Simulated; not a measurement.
## Molecular dynamics, with input and output: GeSiH7Cl (part 1 of 3)

- system: GeSiH7Cl
- method: RKS PBE/def2-SVP

It belongs to a series of runs on one base structure; here: dynamics from the highest image of the converged band. Figures and captions count atoms from 1; the log counts them from 0 in places.

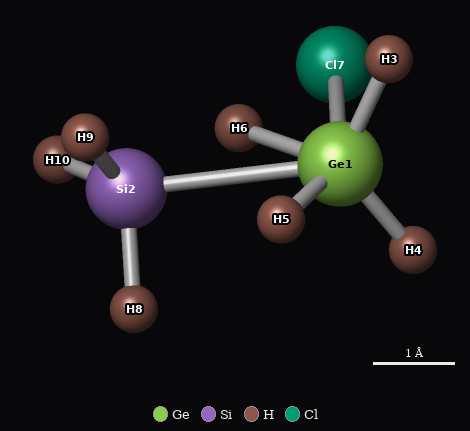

Fig. 1: The starting structure (ball-and-stick view, seen at an oblique angle; atoms are numbered from 1 in the order of the input). Sticks mark near contacts. Bond lengths as drawn: Cl–Ge 2.66 Å, Ge–H 1.54 to 1.85 Å, Ge–Si 2.74 Å and H–Si 1.50 to 1.51 Å.

Input file
```yaml
crystal:
  periodic: [false, false, false]
  atoms:
    - { symbol: Ge, position_ang: [-0.967233, 0.903746, -0.140763] }
    - { symbol: Si, position_ang: [0.708704, -1.225102, 0.270551] }
    - { symbol: H, position_ang: [-1.482553, 1.332637, -1.52931] }
    - { symbol: H, position_ang: [-1.031887, 1.880545, 1.049632] }
    - { symbol: H, position_ang: [-1.818341, -0.366609, 0.265829] }
    - { symbol: H, position_ang: [0.811574, 0.407094, -0.30854] }
    - { symbol: Cl, position_ang: [1.339151, 2.032096, -0.837444] }
    - { symbol: H, position_ang: [0.268376, -1.361936, 1.700305] }
    - { symbol: H, position_ang: [-0.024276, -2.175926, -0.631149] }
    - { symbol: H, position_ang: [2.196485, -1.426445, 0.160788] }
basis:
  gaussian: { orbitals: def2-SVP }
hamiltonian:
  xc: pbe
md:
  timestep: 0.5
  n_steps: 200
  ensemble: nve
  temperature: 300.0
  initial_velocities: maxwell_boltzmann
  seed: 4698
```

Run as:
```bash
dft run input.yaml --threads 2 --pin off --max-ram 3072MiB --backend cpu --events-out ev --progress --plain --runs-dir out
```

What the program printed
```
Engine: dft, aarch64-unknown-linux-gnu
Functional definition: PBE
  parameter kappa = 0.804
  parameter beta = 0.06672455060314922
  exchange = pbe_x(kappa = kappa, mu = beta*pi^2/3)
  correlation = pbe_c(beta = beta)
1148 factors; their error is unknown
mean field evaluation 1: about -76997.2804 eV, gradient 2.8e1 eV
mean field evaluation 2: about -76994.5366 eV, gradient 4.4e1 eV
mean field evaluation 4: about -76998.7031 eV, gradient 3.3e0 eV
mean field evaluation 8: about -76998.7292 eV, gradient 3.4e-2 eV
mean field evaluation 16: about -76998.6492 eV, gradient 2.2e-5 eV
mean field -76998.64916428 eV, -2829.6481652282 hartree, gradient 2.2e-5 eV, S^2 0.000000; 0 other end points of the search recorded, 0 dependent functions left out
the calculation of the forces begins
reference -76998.64920082 eV, -2829.6481665712 hartree; 35, 35 occupied and 68, 68 virtual orbitals, 1148 factors
md step     0: t =     0.00 fs  T =   300.0 K  F+E_penalty+E_count = -76998.64916428 eV  E_kin = 0.310224 eV  conserved = -76998.33894028 eV  (26 SCF iters)
these checks for a lower state are left out or cut short: starts, cluster_reference, orbital_swaps, neighbouring_geometries, increment
1148 factors; their error is unknown
mean field -76998.64603843 eV, -2829.6480503555 hartree, gradient 1.3e-5 eV, S^2 0.000000; 0 other end points of the search recorded, 0 dependent functions left out
the calculation of the forces begins
reference -76998.64607499 eV, -2829.6480516989 hartree; 35, 35 occupied and 68, 68 virtual orbitals, 1148 factors
md step     1: t =     0.50 fs  T =   297.0 K  F+E_penalty+E_count = -76998.64603843 eV  E_kin = 0.307109 eV  conserved = -76998.33892927 eV  (27 SCF iters)
[... from here on the SCF iterations and repeated set-up lines of each step are left out, up to the last step ...]
md step     2: t =     1.00 fs  T =   287.8 K  F+E_penalty+E_count = -76998.63651548 eV  E_kin = 0.297645 eV  conserved = -76998.33887059 eV  (28 SCF iters)
md step     3: t =     1.50 fs  T =   273.5 K  F+E_penalty+E_count = -76998.62157243 eV  E_kin = 0.282800 eV  conserved = -76998.33877245 eV  (28 SCF iters)
md step     4: t =     2.00 fs  T =   255.4 K  F+E_penalty+E_count = -76998.60280373 eV  E_kin = 0.264154 eV  conserved = -76998.33864957 eV  (28 SCF iters)
md step     5: t =     2.50 fs  T =   235.6 K  F+E_penalty+E_count = -76998.58218328 eV  E_kin = 0.243661 eV  conserved = -76998.33852251 eV  (28 SCF iters)
md step     6: t =     3.00 fs  T =   216.0 K  F+E_penalty+E_count = -76998.56174619 eV  E_kin = 0.223334 eV  conserved = -76998.33841223 eV  (28 SCF iters)
md step     7: t =     3.50 fs  T =   198.2 K  F+E_penalty+E_count = -76998.54325647 eV  E_kin = 0.204920 eV  conserved = -76998.33833665 eV  (28 SCF iters)
md step     8: t =     4.00 fs  T =   183.4 K  F+E_penalty+E_count = -76998.52792954 eV  E_kin = 0.189624 eV  conserved = -76998.33830551 eV  (28 SCF iters)
md step     9: t =     4.50 fs  T =   172.1 K  F+E_penalty+E_count = -76998.51627835 eV  E_kin = 0.177960 eV  conserved = -76998.33831865 eV  (28 SCF iters)
md step    10: t =     5.00 fs  T =   164.2 K  F+E_penalty+E_count = -76998.50811346 eV  E_kin = 0.169747 eV  conserved = -76998.33836639 eV  (28 SCF iters)
md step    11: t =     5.50 fs  T =   158.8 K  F+E_penalty+E_count = -76998.50268620 eV  E_kin = 0.164252 eV  conserved = -76998.33843423 eV  (29 SCF iters)
md step    12: t =     6.00 fs  T =   155.1 K  F+E_penalty+E_count = -76998.49891884 eV  E_kin = 0.160413 eV  conserved = -76998.33850573 eV  (29 SCF iters)
md step    13: t =     6.50 fs  T =   151.9 K  F+E_penalty+E_count = -76998.49565988 eV  E_kin = 0.157093 eV  conserved = -76998.33856704 eV  (29 SCF iters)
md step    14: t =     7.00 fs  T =   148.2 K  F+E_penalty+E_count = -76998.49190330 eV  E_kin = 0.153294 eV  conserved = -76998.33860915 eV  (28 SCF iters)
md step    15: t =     7.50 fs  T =   143.4 K  F+E_penalty+E_count = -76998.48694032 eV  E_kin = 0.148312 eV  conserved = -76998.33862804 eV  (29 SCF iters)
md step    16: t =     8.00 fs  T =   137.1 K  F+E_penalty+E_count = -76998.48043641 eV  E_kin = 0.141814 eV  conserved = -76998.33862198 eV  (28 SCF iters)
md step    17: t =     8.50 fs  T =   129.4 K  F+E_penalty+E_count = -76998.47245178 eV  E_kin = 0.133859 eV  conserved = -76998.33859316 eV  (29 SCF iters)
md step    18: t =     9.00 fs  T =   120.8 K  F+E_penalty+E_count = -76998.46341327 eV  E_kin = 0.124867 eV  conserved = -76998.33854608 eV  (27 SCF iters)
md step    19: t =     9.50 fs  T =   111.8 K  F+E_penalty+E_count = -76998.45405324 eV  E_kin = 0.115568 eV  conserved = -76998.33848533 eV  (29 SCF iters)
md step    20: t =    10.00 fs  T =   103.4 K  F+E_penalty+E_count = -76998.44532525 eV  E_kin = 0.106907 eV  conserved = -76998.33841838 eV  (28 SCF iters)
md step    21: t =    10.50 fs  T =    96.6 K  F+E_penalty+E_count = -76998.43828766 eV  E_kin = 0.099934 eV  conserved = -76998.33835368 eV  (28 SCF iters)
md step    22: t =    11.00 fs  T =    92.5 K  F+E_penalty+E_count = -76998.43396371 eV  E_kin = 0.095663 eV  conserved = -76998.33830114 eV  (28 SCF iters)
md step    23: t =    11.50 fs  T =    91.8 K  F+E_penalty+E_count = -76998.43318228 eV  E_kin = 0.094912 eV  conserved = -76998.33827039 eV  (29 SCF iters)
md step    24: t =    12.00 fs  T =    94.9 K  F+E_penalty+E_count = -76998.43642170 eV  E_kin = 0.098152 eV  conserved = -76998.33826985 eV  (30 SCF iters)
md step    25: t =    12.50 fs  T =   101.9 K  F+E_penalty+E_count = -76998.44368231 eV  E_kin = 0.105379 eV  conserved = -76998.33830370 eV  (30 SCF iters)
md step    26: t =    13.00 fs  T =   112.2 K  F+E_penalty+E_count = -76998.45442211 eV  E_kin = 0.116051 eV  conserved = -76998.33837090 eV  (28 SCF iters)
md step    27: t =    13.50 fs  T =   124.9 K  F+E_penalty+E_count = -76998.46757818 eV  E_kin = 0.129114 eV  conserved = -76998.33846445 eV  (28 SCF iters)
md step    28: t =    14.00 fs  T =   138.4 K  F+E_penalty+E_count = -76998.48168235 eV  E_kin = 0.143111 eV  conserved = -76998.33857114 eV  (28 SCF iters)
md step    29: t =    14.50 fs  T =   151.2 K  F+E_penalty+E_count = -76998.49506426 eV  E_kin = 0.156389 eV  conserved = -76998.33867542 eV  (29 SCF iters)
md step    30: t =    15.00 fs  T =   161.8 K  F+E_penalty+E_count = -76998.50610422 eV  E_kin = 0.167345 eV  conserved = -76998.33875948 eV  (29 SCF iters)
md step    31: t =    15.50 fs  T =   168.9 K  F+E_penalty+E_count = -76998.51350165 eV  E_kin = 0.174693 eV  conserved = -76998.33880846 eV  (29 SCF iters)
md step    32: t =    16.00 fs  T =   171.8 K  F+E_penalty+E_count = -76998.51650522 eV  E_kin = 0.177691 eV  conserved = -76998.33881458 eV  (28 SCF iters)
md step    33: t =    16.50 fs  T =   170.5 K  F+E_penalty+E_count = -76998.51505271 eV  E_kin = 0.176278 eV  conserved = -76998.33877434 eV  (28 SCF iters)
md step    34: t =    17.00 fs  T =   165.5 K  F+E_penalty+E_count = -76998.50980210 eV  E_kin = 0.171107 eV  conserved = -76998.33869484 eV  (28 SCF iters)
md step    35: t =    17.50 fs  T =   158.0 K  F+E_penalty+E_count = -76998.50202147 eV  E_kin = 0.163431 eV  conserved = -76998.33859082 eV  (30 SCF iters)
md step    36: t =    18.00 fs  T =   149.8 K  F+E_penalty+E_count = -76998.49335929 eV  E_kin = 0.154877 eV  conserved = -76998.33848211 eV  (29 SCF iters)
md step    37: t =    18.50 fs  T =   142.3 K  F+E_penalty+E_count = -76998.48553540 eV  E_kin = 0.147146 eV  conserved = -76998.33838922 eV  (26 SCF iters)
md step    38: t =    19.00 fs  T =   137.0 K  F+E_penalty+E_count = -76998.48002118 eV  E_kin = 0.141692 eV  conserved = -76998.33832877 eV  (29 SCF iters)
md step    39: t =    19.50 fs  T =   134.9 K  F+E_penalty+E_count = -76998.47778262 eV  E_kin = 0.139474 eV  conserved = -76998.33830876 eV  (30 SCF iters)
md step    40: t =    20.00 fs  T =   136.2 K  F+E_penalty+E_count = -76998.47914839 eV  E_kin = 0.140820 eV  conserved = -76998.33832835 eV  (29 SCF iters)
md step    41: t =    20.50 fs  T =   140.6 K  F+E_penalty+E_count = -76998.48382034 eV  E_kin = 0.145441 eV  conserved = -76998.33837892 eV  (29 SCF iters)
md step    42: t =    21.00 fs  T =   147.5 K  F+E_penalty+E_count = -76998.49100637 eV  E_kin = 0.152560 eV  conserved = -76998.33844682 eV  (30 SCF iters)
md step    43: t =    21.50 fs  T =   155.8 K  F+E_penalty+E_count = -76998.49962501 eV  E_kin = 0.161107 eV  conserved = -76998.33851846 eV  (30 SCF iters)
md step    44: t =    22.00 fs  T =   164.3 K  F+E_penalty+E_count = -76998.50851885 eV  E_kin = 0.169936 eV  conserved = -76998.33858284 eV  (29 SCF iters)
md step    45: t =    22.50 fs  T =   172.1 K  F+E_penalty+E_count = -76998.51663226 eV  E_kin = 0.178000 eV  conserved = -76998.33863267 eV  (30 SCF iters)
md step    46: t =    23.00 fs  T =   178.4 K  F+E_penalty+E_count = -76998.52313295 eV  E_kin = 0.184468 eV  conserved = -76998.33866477 eV  (30 SCF iters)
md step    47: t =    23.50 fs  T =   182.6 K  F+E_penalty+E_count = -76998.52747523 eV  E_kin = 0.188798 eV  conserved = -76998.33867690 eV  (30 SCF iters)
md step    48: t =    24.00 fs  T =   184.5 K  F+E_penalty+E_count = -76998.52942642 eV  E_kin = 0.190757 eV  conserved = -76998.33866965 eV  (28 SCF iters)
md step    49: t =    24.50 fs  T =   184.1 K  F+E_penalty+E_count = -76998.52906348 eV  E_kin = 0.190418 eV  conserved = -76998.33864533 eV  (30 SCF iters)
md step    50: t =    25.00 fs  T =   181.9 K  F+E_penalty+E_count = -76998.52675015 eV  E_kin = 0.188145 eV  conserved = -76998.33860505 eV  (30 SCF iters)
md step    51: t =    25.50 fs  T =   178.5 K  F+E_penalty+E_count = -76998.52310439 eV  E_kin = 0.184551 eV  conserved = -76998.33855333 eV  (29 SCF iters)
md step    52: t =    26.00 fs  T =   174.5 K  F+E_penalty+E_count = -76998.51893552 eV  E_kin = 0.180441 eV  conserved = -76998.33849443 eV  (28 SCF iters)
md step    53: t =    26.50 fs  T =   170.9 K  F+E_penalty+E_count = -76998.51516026 eV  E_kin = 0.176724 eV  conserved = -76998.33843610 eV  (28 SCF iters)
md step    54: t =    27.00 fs  T =   168.6 K  F+E_penalty+E_count = -76998.51268351 eV  E_kin = 0.174296 eV  conserved = -76998.33838718 eV  (28 SCF iters)
md step    55: t =    27.50 fs  T =   168.2 K  F+E_penalty+E_count = -76998.51225998 eV  E_kin = 0.173903 eV  conserved = -76998.33835648 eV  (27 SCF iters)
md step    56: t =    28.00 fs  T =   170.2 K  F+E_penalty+E_count = -76998.51435603 eV  E_kin = 0.176005 eV  conserved = -76998.33835108 eV  (29 SCF iters)
md step    57: t =    28.50 fs  T =   174.7 K  F+E_penalty+E_count = -76998.51904186 eV  E_kin = 0.180667 eV  conserved = -76998.33837469 eV  (28 SCF iters)
md step    58: t =    29.00 fs  T =   181.3 K  F+E_penalty+E_count = -76998.52594318 eV  E_kin = 0.187518 eV  conserved = -76998.33842483 eV  (28 SCF iters)
md step    59: t =    29.50 fs  T =   189.3 K  F+E_penalty+E_count = -76998.53427967 eV  E_kin = 0.195786 eV  conserved = -76998.33849345 eV  (28 SCF iters)
md step    60: t =    30.00 fs  T =   197.7 K  F+E_penalty+E_count = -76998.54299149 eV  E_kin = 0.204424 eV  conserved = -76998.33856754 eV  (27 SCF iters)
md step    61: t =    30.50 fs  T =   205.3 K  F+E_penalty+E_count = -76998.55093954 eV  E_kin = 0.212307 eV  conserved = -76998.33863221 eV  (27 SCF iters)
md step    62: t =    31.00 fs  T =   211.3 K  F+E_penalty+E_count = -76998.55714100 eV  E_kin = 0.218466 eV  conserved = -76998.33867464 eV  (28 SCF iters)
md step    63: t =    31.50 fs  T =   215.0 K  F+E_penalty+E_count = -76998.56098349 eV  E_kin = 0.222300 eV  conserved = -76998.33868313 eV  (27 SCF iters)
md step    64: t =    32.00 fs  T =   216.4 K  F+E_penalty+E_count = -76998.56237950 eV  E_kin = 0.223724 eV  conserved = -76998.33865579 eV  (29 SCF iters)
md step    65: t =    32.50 fs  T =   215.8 K  F+E_penalty+E_count = -76998.56179952 eV  E_kin = 0.223201 eV  conserved = -76998.33859844 eV  (29 SCF iters)
md step    66: t =    33.00 fs  T =   214.4 K  F+E_penalty+E_count = -76998.56017926 eV  E_kin = 0.221655 eV  conserved = -76998.33852410 eV  (29 SCF iters)
md step    67: t =    33.50 fs  T =   213.0 K  F+E_penalty+E_count = -76998.55871388 eV  E_kin = 0.220263 eV  conserved = -76998.33845056 eV  (28 SCF iters)
md step    68: t =    34.00 fs  T =   212.9 K  F+E_penalty+E_count = -76998.55858780 eV  E_kin = 0.220194 eV  conserved = -76998.33839408 eV  (29 SCF iters)
md step    69: t =    34.50 fs  T =   215.0 K  F+E_penalty+E_count = -76998.56071774 eV  E_kin = 0.222352 eV  conserved = -76998.33836615 eV  (29 SCF iters)
md step    70: t =    35.00 fs  T =   219.7 K  F+E_penalty+E_count = -76998.56557425 eV  E_kin = 0.227204 eV  conserved = -76998.33837032 eV  (29 SCF iters)
md step    71: t =    35.50 fs  T =   227.0 K  F+E_penalty+E_count = -76998.57312563 eV  E_kin = 0.234724 eV  conserved = -76998.33840204 eV  (28 SCF iters)
md step    72: t =    36.00 fs  T =   236.4 K  F+E_penalty+E_count = -76998.58290307 eV  E_kin = 0.244452 eV  conserved = -76998.33845095 eV  (28 SCF iters)
md step    73: t =    36.50 fs  T =   247.2 K  F+E_penalty+E_count = -76998.59414998 eV  E_kin = 0.255644 eV  conserved = -76998.33850639 eV  (27 SCF iters)
md step    74: t =    37.00 fs  T =   258.6 K  F+E_penalty+E_count = -76998.60599343 eV  E_kin = 0.267434 eV  conserved = -76998.33855909 eV  (27 SCF iters)
md step    75: t =    37.50 fs  T =   269.8 K  F+E_penalty+E_count = -76998.61759278 eV  E_kin = 0.278990 eV  conserved = -76998.33860312 eV  (26 SCF iters)
md step    76: t =    38.00 fs  T =   280.1 K  F+E_penalty+E_count = -76998.62823674 eV  E_kin = 0.289601 eV  conserved = -76998.33863607 eV  (27 SCF iters)
md step    77: t =    38.50 fs  T =   288.9 K  F+E_penalty+E_count = -76998.63738787 eV  E_kin = 0.298730 eV  conserved = -76998.33865823 eV  (27 SCF iters)
md step    78: t =    39.00 fs  T =   295.9 K  F+E_penalty+E_count = -76998.64468824 eV  E_kin = 0.306019 eV  conserved = -76998.33866893 eV  (28 SCF iters)
md step    79: t =    39.50 fs  T =   301.0 K  F+E_penalty+E_count = -76998.64995696 eV  E_kin = 0.311287 eV  conserved = -76998.33867012 eV  (29 SCF iters)
md step    80: t =    40.00 fs  T =   304.2 K  F+E_penalty+E_count = -76998.65317871 eV  E_kin = 0.314518 eV  conserved = -76998.33866056 eV  (28 SCF iters)
md step    81: t =    40.50 fs  T =   305.5 K  F+E_penalty+E_count = -76998.65451104 eV  E_kin = 0.315870 eV  conserved = -76998.33864138 eV  (28 SCF iters)
md step    82: t =    41.00 fs  T =   305.3 K  F+E_penalty+E_count = -76998.65428413 eV  E_kin = 0.315673 eV  conserved = -76998.33861103 eV  (29 SCF iters)
md step    83: t =    41.50 fs  T =   304.1 K  F+E_penalty+E_count = -76998.65300367 eV  E_kin = 0.314433 eV  conserved = -76998.33857036 eV  (28 SCF iters)
md step    84: t =    42.00 fs  T =   302.5 K  F+E_penalty+E_count = -76998.65132965 eV  E_kin = 0.312807 eV  conserved = -76998.33852281 eV  (28 SCF iters)
md step    85: t =    42.50 fs  T =   301.3 K  F+E_penalty+E_count = -76998.65002539 eV  E_kin = 0.311552 eV  conserved = -76998.33847338 eV  (28 SCF iters)
md step    86: t =    43.00 fs  T =   301.2 K  F+E_penalty+E_count = -76998.64987813 eV  E_kin = 0.311450 eV  conserved = -76998.33842861 eV  (28 SCF iters)
md step    87: t =    43.50 fs  T =   302.9 K  F+E_penalty+E_count = -76998.65159813 eV  E_kin = 0.313203 eV  conserved = -76998.33839515 eV  (27 SCF iters)
md step    88: t =    44.00 fs  T =   306.9 K  F+E_penalty+E_count = -76998.65571708 eV  E_kin = 0.317338 eV  conserved = -76998.33837865 eV  (27 SCF iters)
md step    89: t =    44.50 fs  T =   313.4 K  F+E_penalty+E_count = -76998.66250845 eV  E_kin = 0.324128 eV  conserved = -76998.33838056 eV  (27 SCF iters)
```

Timing: the PBE/def2-SVP dynamics run behind this (10 atoms in its input) took 6.4 min of wall time on 2 threads of Arm Neoverse V1, with a peak memory of 0.11 GiB. The host was shared, so the time is rough. The program was a development build.
